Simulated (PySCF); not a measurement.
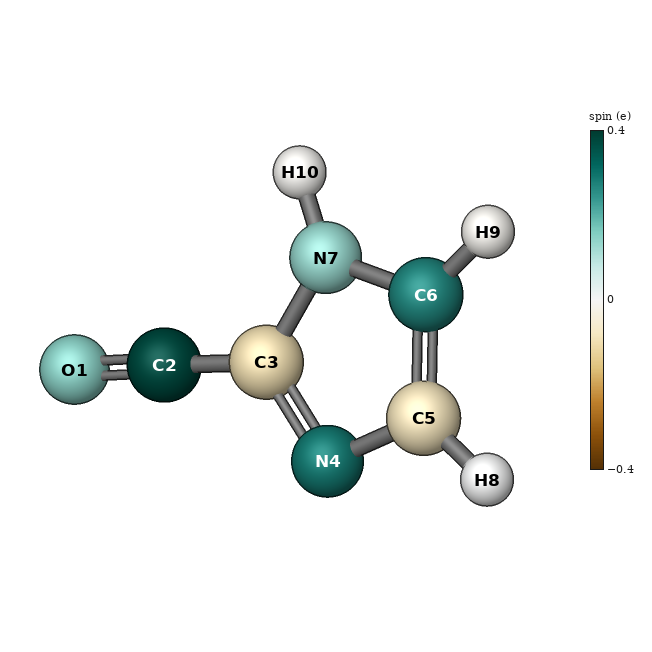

Atoms are coloured by their Mulliken spin populations. State: neutral, doublet. Computed geometry: GFN2-xTB optimisation. No frequency run is at hand to confirm it as a minimum. Method: UKS B3LYP, pcH-1 on C H N O, non-relativistic (PySCF 2.14.0).

Which atom carries the largest spin population?

C2 (0.37 e).

Which atom has the lowest spin population?

C3 (−0.10 e); a negative value comes from spin polarisation.

List the Mulliken spin populations.

```tsv
atom	value (e)
O1	0.14
C2	0.37
C3	−0.10
N4	0.29
C5	−0.09
C6	0.27
N7	0.13
H8	0.00
H9	−0.01
H10	−0.01
```

Mulliken values depend strongly on the basis set.

The PySCF run behind this (10 atoms in its input) took 30 s of wall time on one thread of Arm Neoverse V2, with a peak memory of 0.72 GiB. The host was shared with other jobs.
